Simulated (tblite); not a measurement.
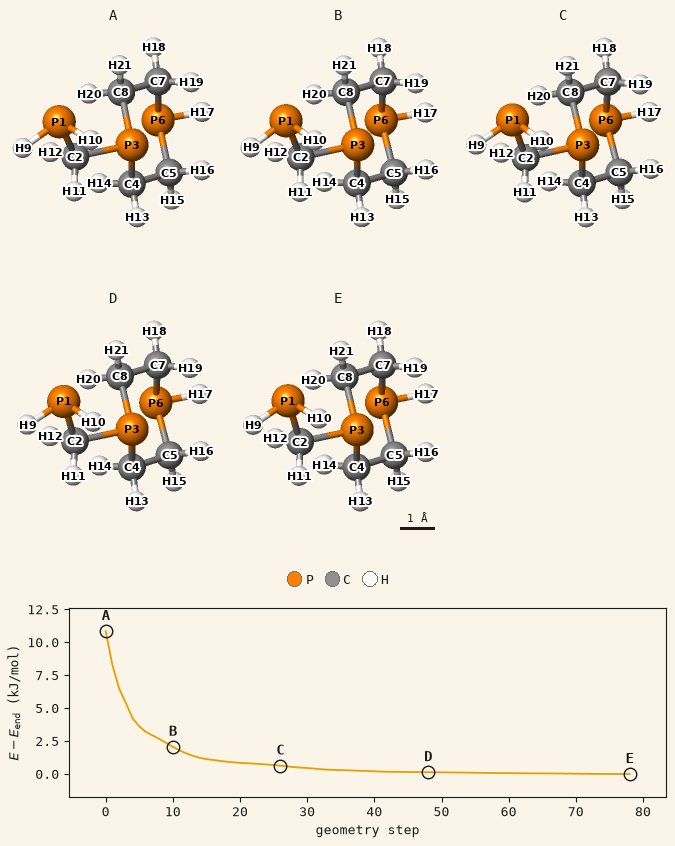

Frames of a relaxation of C5H13P3, marked on the history of the run. The picture is a ball-and-stick view, seen from a free direction.

Method: GFN2-xTB geometry optimisation, gas phase in tblite 0.8.0. 

What happens along the run?

The energy falls by 10.9 kJ/mol in 78 geometry steps. The atom that moves furthest after the best rigid fit is H9 (0.24 Å). By element the largest moves are H 0.24 Å, P 0.23 Å, C 0.08 Å. Among the contacts that change: P1–H10 1.413 → 1.393 Å, P3–C4 1.881 → 1.862 Å, P1–H9 1.411 → 1.395 Å, P6–H17 1.416 → 1.402 Å. Bond angles that change, for instance: P1–C2–P3 114.0° → 107.2°, H9–P1–H10 96.2° → 92.2°, P1–C2–H11 107.1° → 110.5°. From step 0 to 10: H atoms move most (0.09 Å), energy −8.78 kJ/mol. From step 10 to 26: H atoms move most (0.08 Å), energy −1.43 kJ/mol. From step 26 to 48: H9 moves most (0.10 Å), energy −0.50 kJ/mol. From step 48 to 78: H10 moves most (0.11 Å), energy −0.14 kJ/mol.

```tsv
step	E − E(0), kJ/mol
0	0.00
1	-2.58
2	-4.35
3	-5.46
4	-6.61
5	-7.24
6	-7.66
7	-7.92
8	-8.19
9	-8.48
10	-8.78
14	-9.62
17	-9.85
21	-10.03
24	-10.12
28	-10.32
31	-10.43
35	-10.55
39	-10.62
42	-10.68
46	-10.70
49	-10.71
53	-10.74
57	-10.77
60	-10.78
64	-10.80
67	-10.81
71	-10.83
74	-10.84
78	-10.85
```

Run time: the GFN2-xTB geometry optimisation behind this (21 atoms in its input) took 0.57 s on one thread of Arm Neoverse V2, with a peak memory of 0.18 GiB. The host was shared, so the time is rough.
